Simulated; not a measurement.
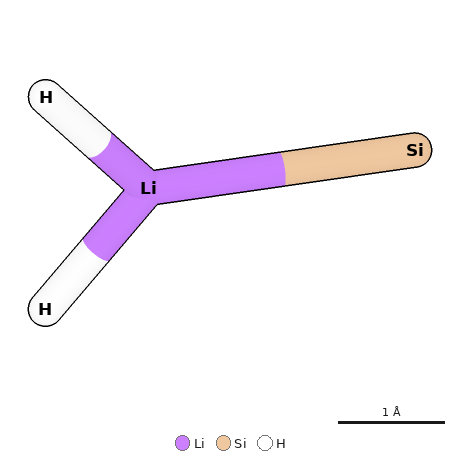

Starting geometry of the run.

Input:

```yaml
crystal:
  periodic: [false, false, false]
  atoms:
    - {symbol: Li, position_ang: [0.171999, -0.040311, 0.036858]}
    - {symbol: Si, position_ang: [-2.314018, 0.543169, -0.512001]}
    - {symbol: H, position_ang: [0.919225, -1.441228, -0.047900]}
    - {symbol: H, position_ang: [1.338432, 0.911215, 0.548847]}
basis:
  gaussian: {orbitals: def2-SVP}
total_charge: 1
hamiltonian: {xc: pbe, dispersion: d4}
relax: {f_tol: 0.03, max_steps: 250}
```

Command:

```sh
dft run in.yaml --threads 2 --pin off --events-out ev --progress --plain --max-ram 4352MiB
```

What the program printed (its end):

```
mean field -8096.92909830 eV, -297.5566560668 hartree, gradient 1.9e-5 eV, S^2 0.000000; 1 other end points of the search recorded, 0 dependent functions left out
the calculation of the forces begins
reference -8096.92915483 eV, -297.5566581444 hartree; 9, 9 occupied and 28, 28 virtual orbitals, 448 factors
Total energy: -8096.95252684 eV, -297.5575170499 hartree
Atom 0 at    -0.296949    -0.184268    -0.120762 Å, force    -0.003453     0.004334     0.000077 eV/Å
Atom 1 at    -2.869951     0.863124    -0.596134 Å, force    -0.000798    -0.002158    -0.000713 eV/Å
Atom 2 at     1.634917    -0.730409     0.291538 Å, force    -0.001830    -0.008897    -0.002405 eV/Å
Atom 3 at     1.647620     0.024398     0.451162 Å, force     0.006080     0.006720     0.003041 eV/Å
Dipole moment:     1.101965    -0.475994     0.197713 e Å
```

The run behind this (4 atoms in its input) took 8 s (wall time) on 2 threads of Arm Neoverse V1. The host was shared, so the time is rough. The program was a development build.
